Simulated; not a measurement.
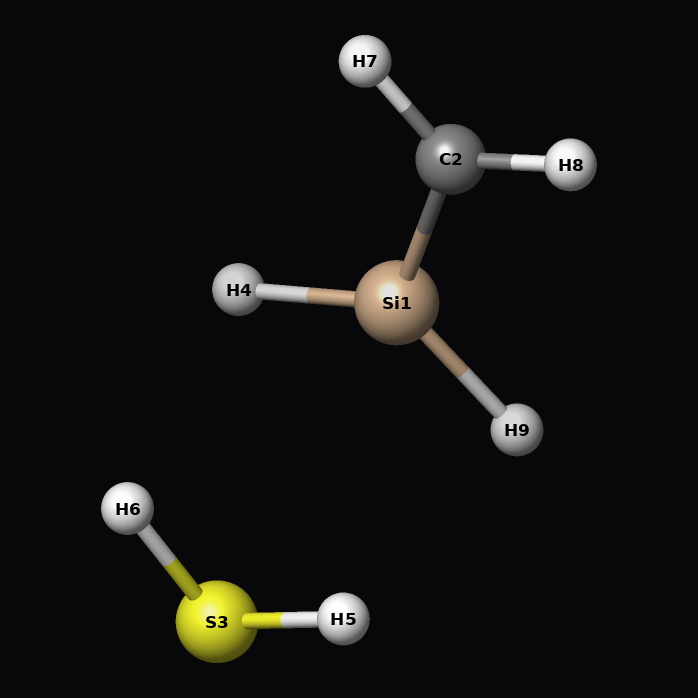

Atoms carry their numbers in the input. The geometry was computed by an optimisation with PBE0-D4/def2-TZVP. No frequency run is at hand to confirm it as a minimum.

Q: What is the geometry at Si1?

A: Si1 has 3 neighbours (C2 at 1.70, H4 at 1.48, H9 at 1.48 Å); the arrangement is trigonal planar.

Q: What is the geometry at S3?

A: S3 has 2 neighbours (H5 at 1.34, H6 at 1.34 Å); the arrangement is bent.

Q: How are the neighbours of atom 2 arranged?

A: C2 has 3 neighbours (Si1 at 1.70, H7 at 1.08, H8 at 1.08 Å); the arrangement is trigonal planar.

Timing: the PBE0-D4/def2-TZVP run behind this (9 atoms in its input) took 49 s on 2 threads of Arm Neoverse V1. The host was shared, so the time is rough. The program was a development build.
